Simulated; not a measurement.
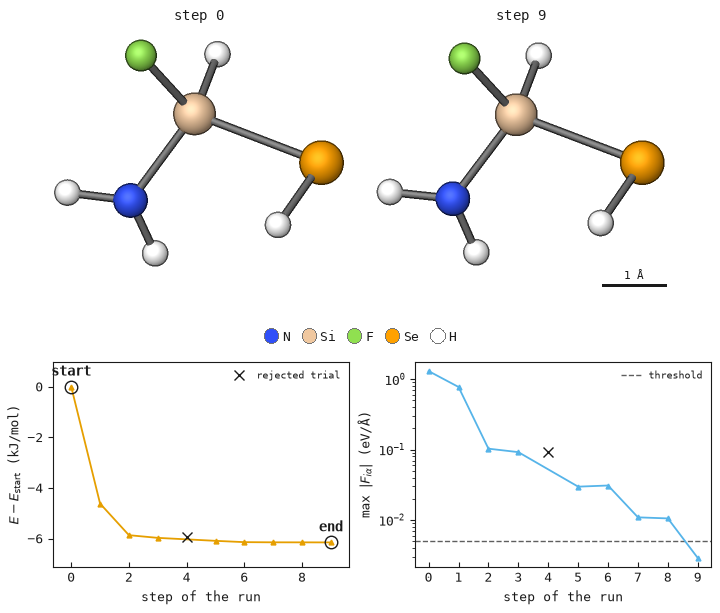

First and last geometry of a relaxation of SiNH$_{4}$SeF, with the history of the run. Style: ball-and-stick. Shown at a tilt.

The start comes from PBE-D4/def2-SVP.

These are results of RKS PBE0-D4/def2-TZVP, not measurements.

The input:
```yaml
crystal:
  periodic: [false, false, false]
  atoms:
    - {symbol: N, position_ang: [-0.387407, 1.110945, -0.231542]}
    - {symbol: Si, position_ang: [0.655529, -0.198850, 0.174779]}
    - {symbol: F, position_ang: [0.916387, -0.053072, 1.787048]}
    - {symbol: Se, position_ang: [-0.375856, -2.138614, -0.442800]}
    - {symbol: H, position_ang: [-0.883763, 1.113438, -1.123969]}
    - {symbol: H, position_ang: [-0.188110, 2.057288, 0.101605]}
    - {symbol: H, position_ang: [2.027568, -0.282884, -0.429382]}
    - {symbol: H, position_ang: [-1.672147, -1.665251, 0.108362]}
basis:
  gaussian: {orbitals: def2-TZVP}
hamiltonian: {xc: pbe0, dispersion: d4}
relax: {f_tol: 0.005, max_steps: 150}
```

Q: Read the history and describe the run.

A: It converged. Over 8 accepted moves (9 points after the start) the energy falls by 6.15 kJ/mol. The largest force component goes from 1.3 to 0.0029 eV/Å. The line search rejected the trial step at point 4 of the run, counted from 0. The largest move after the best rigid fit is that of F3, 0.054 Å. By element the largest moves are F 0.054 Å, N 0.052 Å, H 0.039 Å, Se 0.020 Å, Si 0.014 Å. Among the contacts that change: Si2–F3 1.640 → 1.597 Å, N1–Si2 1.723 → 1.695 Å, Si2–Se4 2.282 → 2.261 Å, Si2–H7 1.502 → 1.481 Å. The run took about 110 core-seconds on a shared host.

| step | E − E(0), kJ/mol | largest force component, eV/Å | note |
| --- | --- | --- | --- |
| 0 | 0.00 | 1.3070 |  |
| 1 | -4.62 | 0.7774 |  |
| 2 | -5.87 | 0.1031 |  |
| 3 | -5.97 | 0.0921 |  |
| 4 | -5.94 | 0.0929 | rejected |
| 5 | -6.09 | 0.0297 |  |
| 6 | -6.14 | 0.0309 |  |
| 7 | -6.15 | 0.0109 |  |
| 8 | -6.15 | 0.0105 |  |
| 9 | -6.15 | 0.0029 |  |
